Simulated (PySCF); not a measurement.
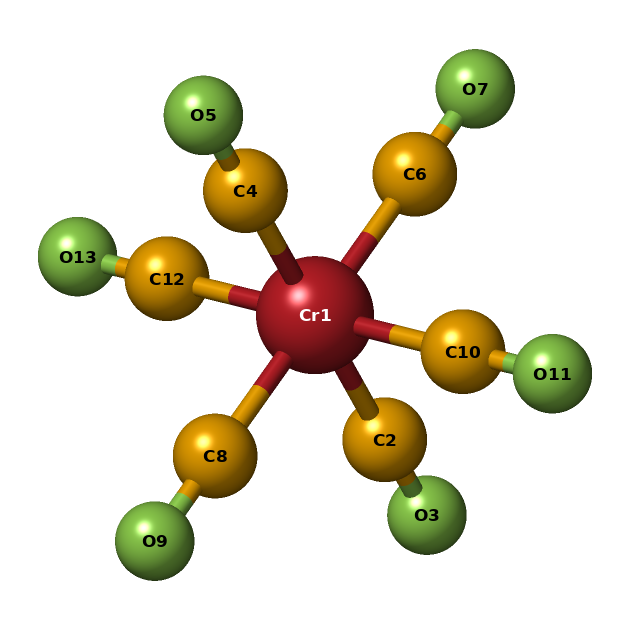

Every bond is drawn as one stick. Charge 0, singlet. The computed structure is the end point of a PBE0-D3(BJ)/def2-SVP optimisation. No frequency run is at hand to confirm it as a minimum. Computed with PBE0/pcSseg-1 (pcSseg-2 on Cr) (PySCF 2.14.0).

List the Mayer bond orders of Cr1–C2, C2–O3 (one bond of each equivalent set).

| bond | Mayer order | length (Å) |
| --- | --- | --- |
| Cr1–C2 | 1.00 | 1.888 |
| C2–O3 | 2.27 | 1.142 |

Time and hardware: the PySCF run behind this (13 atoms in its input) took 91 s on one thread (processor not recorded).
